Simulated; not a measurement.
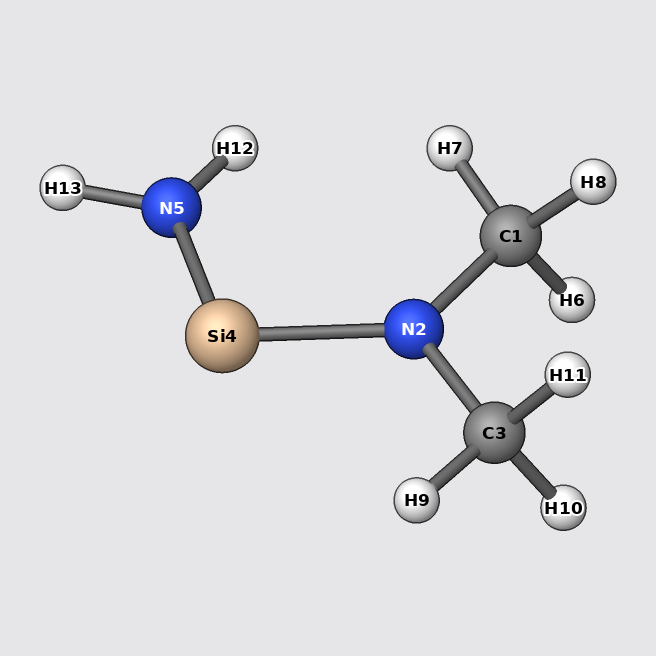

The questions are on Mulliken charges. The computed structure is the end point of a PBE0-D4/def2-TZVP optimisation. Method: RKS ωB97M-V/def2-TZVPP.

> Which atom carries the highest charge (most positive or least negative)?

Si4, H6 (0.12 e).

> And the lowest?

N5 (−0.32 e).

Give the Mulliken charges atom by atom.

| atom | value (e) |
| --- | --- |
| C1 | −0.24 |
| N2 | −0.19 |
| C3 | −0.22 |
| Si4 | 0.12 |
| N5 | −0.32 |
| H6 | 0.12 |
| H7 | 0.09 |
| H8 | 0.11 |
| H9 | 0.11 |
| H10 | 0.11 |
| H11 | 0.11 |
| H12 | 0.11 |
| H13 | 0.11 |

Mulliken values depend strongly on the basis set and can even reverse the polarity of a bond.

Run time: a run of the wB97M-V/def2-TZVPP single point behind this (13 atoms in its input) needed 16 s (wall time) on 4 threads of Arm Neoverse V1. The host was shared, so the time is rough. The program was a development build.
